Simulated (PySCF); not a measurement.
# C5H9NOS: what the fields show

Input

```
{"job": {"kind": "nmr", "xc": "PBE0", "basis": "pcSseg-1", "solvent": "benzene", "every": 1, "pop": false}, "charge": 0, "multiplicity": 1}
N      2.282036    -0.834975    -0.063748
C      1.770970     0.369388    -0.399113
O      2.045176     0.934825    -1.432900
C      0.840890     0.962971     0.654054
C     -0.562250     0.395370     0.572392
C     -1.253011     0.315157    -0.784774
C     -2.159807    -0.813373    -0.312817
S     -0.767064    -1.479691     0.668496
H      2.834496    -1.326971    -0.747203
H      1.922301    -1.357829     0.715901
H      0.779301     2.038961     0.475053
H      1.254026     0.790604     1.649473
H     -1.205704     0.820094     1.342771
H     -0.563539    -0.022606    -1.553763
H     -1.751600     1.228940    -1.118816
H     -2.955670    -0.484528     0.351425
H     -2.538130    -1.505356    -1.061826
```

Run with:

```sh
OMP_NUM_THREADS=1 python ens_run.py task.json out
```

Geometry: GFN2-xTB, coordinate held.

The calculation used PySCF 2.14.0, PBE0/pcSseg-1, SCF density, in a benzene solvent model, non-relativistic.

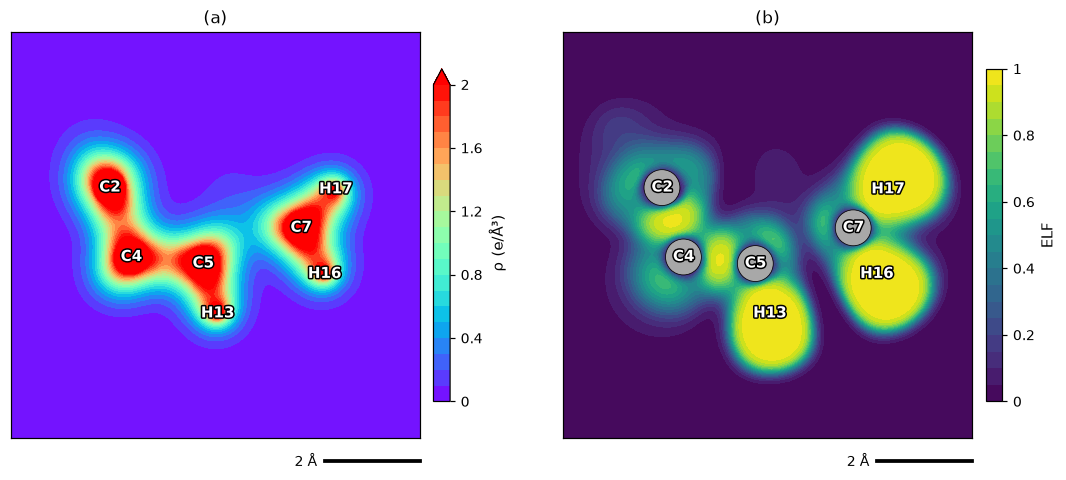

Figure 1. (a) total electron density; (b) electron localisation function on the plane of atoms C4, C5 and H13. Grey discs cover the atomic cores in the ELF map.

**Read the bonding off the picture.**

- Atoms in the plane: C and H.
- C–C (1.52 Å): the density is about 1.7 e/Å³ at the midpoint; the ELF peaks at about 0.95 between the atoms: localised, covalent bonding.
- C–H (1.09 Å): ρ at the midpoint is about 2 e/Å³; the ELF climbs to about 1 towards the hydrogen, as it does in any bond to H; an ordinary covalent bond to hydrogen.

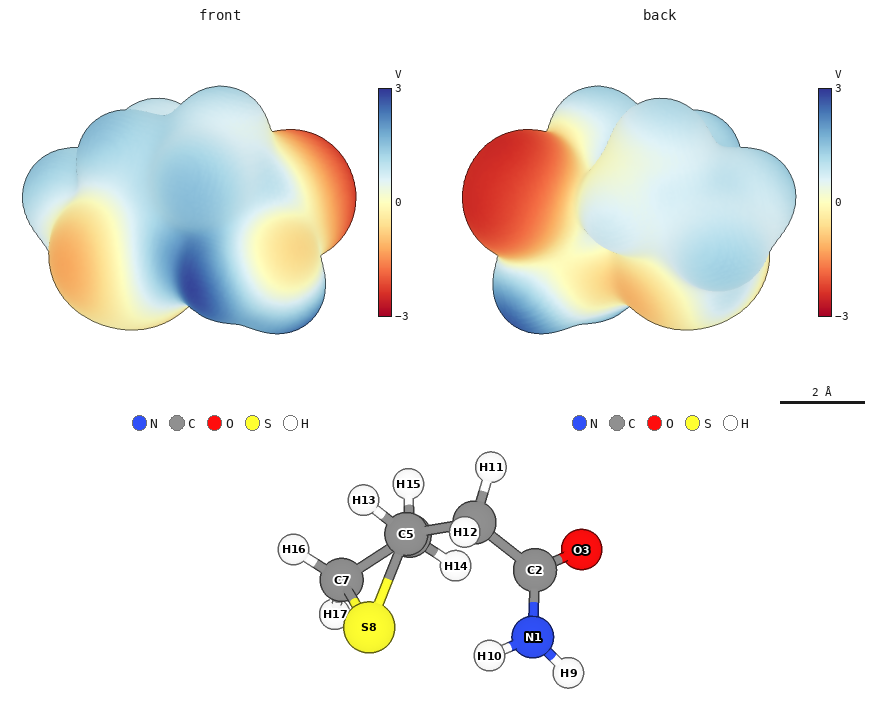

Figure 2. The electrostatic potential painted on the density surface at 0.004 e/bohr³, seen from the front and from behind; red is negative and blue positive. The bare structure is drawn below in the same view.

**Describe the electrostatic potential map.**

The most negative region (about −2.4 V, or −55 kcal/mol for a unit charge) lies over O3, the most positive (about +2.7 V, or +62 kcal/mol for a unit charge) over H10. O3 is a likely acceptor of a hydrogen bond.

**How polar is the molecule by this calculation?**

Its dipole moment is 2.80 D.

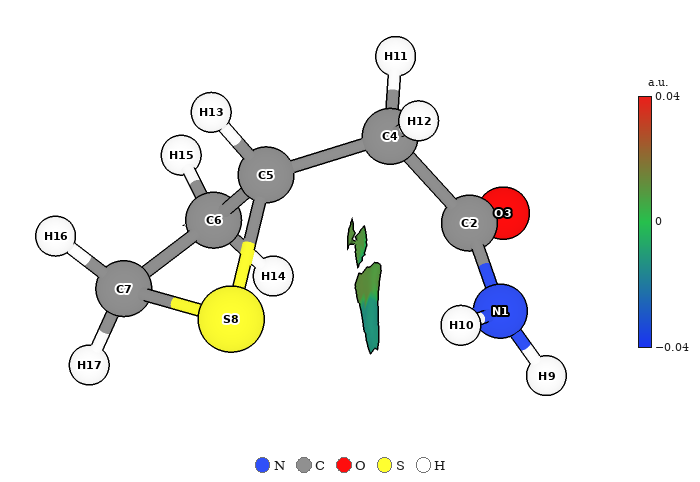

Figure 3. Non-covalent interaction (NCI) plot: the surface where the reduced density gradient is 0.4, for densities under 0.05 a.u., coloured by sign(λ₂)ρ; seen across its widest extent.

**What holds or crowds the atoms apart from the covalent bonds?**

H10···S8 (2.7 Å): a hydrogen bond (blue, attractive); between H14 and C6 on one side and C2 on the other: a weak contact, attractive (blue-green) on one side and crowded (olive to red) on the other.

Time and hardware: the PBE0/pcSseg-1 NMR shielding run behind this (17 atoms in its input) took 40 s of wall time on one thread of Arm Neoverse V1, with a peak memory of 1 GiB. The host was shared with other jobs.
